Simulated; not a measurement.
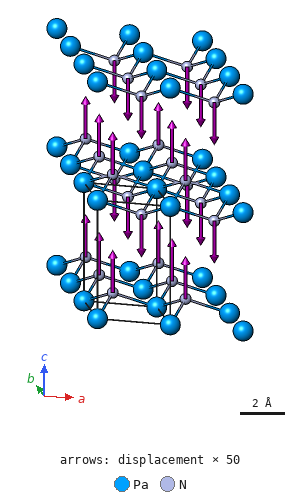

A relaxation of a crystal of PaN$_{2}$ (built on the CdI2 type) (coarse preliminary run). The starting structure is drawn; purple arrows show the displacements (the part carried along by the change of the cell is left out), magnified 50 times.

The picture is a ball-and-stick view of the cell of the calculation, repeated 2 × 3 × 2 with one cell outlined, seen slightly off an axis.

Case: volume 20.356 Å^3/atom.

All numbers below come from an electronic-structure code, DFT LDA, scalar-relativistic, plane waves, PAW.

Input
```yaml
crystal:
  lattice:
    - [3.5531387056, 0.0, 0.0]
    - [-1.7765693528, 3.0771083822, 0.0]
    - [0.0, 0.0, 5.5853289205]
  atoms:
    - { symbol: Pa, position: [0.0, 0.0, 0.0], spin: 0.05 }
    - { symbol: "N", position: [0.3333333333, 0.6666666667, 0.1364537233] }
    - { symbol: "N", position: [0.6666666667, 0.3333333333, 0.8635462767] }
basis:
  ecutwfc: 420
  ecutrho_ratio: 4
kpoints:
  mp_grid: { grid: [6, 6, 4] }
hamiltonian:
  xc: lda
scf:
  occupations: { method: gaussian, width: 0.05 }
output:
  forces: true
  stress: true
  eigenvalues: true
  populations: true
magnetization:
  spin_polarized: true
relax:
  f_tol: 0.04
  max_steps: 40
  cell: { stress_tol: 0.4, fix: [volume] }
```

Atoms of which element are displaced furthest, and by how much?

Answer. Nitrogen: up to 0.041 Å, against 0.000 Å for protactinium.

What happened in the run?

Answer. The energy falls by 24.9 meV per atom in 3 accepted moves (4 points after the start). The largest force component goes from 0.48 to 0.011 eV/Å. The pressure goes from 6.99 to −0.49 GPa. The SCF was repeated once at an unchanged geometry on a basis and grid sized afresh for the cell, which shifted the energy by 0.6 meV per atom at most. The largest moves relative to the cell, 0.041 Å, are those of N2 and N3. N3 goes along −c. Pa stays in place. The drawn cell changes at constant volume: a = b 3.553 → 3.616 Å (+1.8 %), c 5.585 → 5.394 Å (−3.4 %). Near-neighbour distances that change, for instance: Pa1–Pa1 3.553 → 3.616 Å, Pa1–N2 2.188 → 2.227 Å. The space group stays P-3m1 (No. 164). The program noted that the starting moments weren't kept. The run took of the order of 40 core-seconds on a shared host.
